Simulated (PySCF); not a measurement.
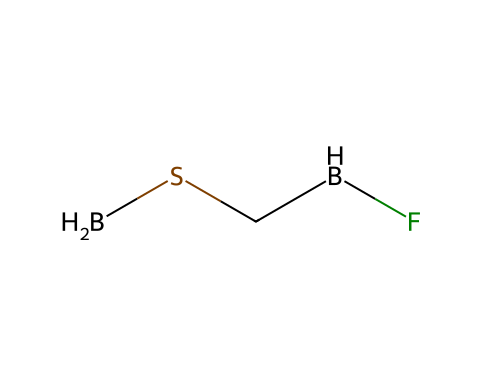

The geometry was computed by an optimisation with GFN2-xTB. No frequency run is at hand to confirm it as a minimum. Properties computed with ωB97X-D/def2-SVPD, gas phase (PySCF 2.14.0). Excitations: vertical, linear response.

**Estimate the lowest vertical singlet excitation.**

5.86 eV.

**Estimate the HOMO energy (Kohn–Sham orbital).**

−9.91 eV.

**Estimate the LUMO energy (Kohn–Sham orbital).**

0.42 eV.

**What is the mean static polarisability?**

60.7 bohr³.

The geometry is semi-empirical. Around B such bond lengths and angles can be off by a tenth of an ångström or more and by several degrees, and values that hang on the shape move with them.

Run time: the TDDFT wB97X-D/def2-SVPD run behind this (10 atoms in its input) took 35 s of wall time on one thread of Intel Xeon at 2.5 GHz, with a peak memory of 0.62 GiB. The host was shared, so the time is rough.
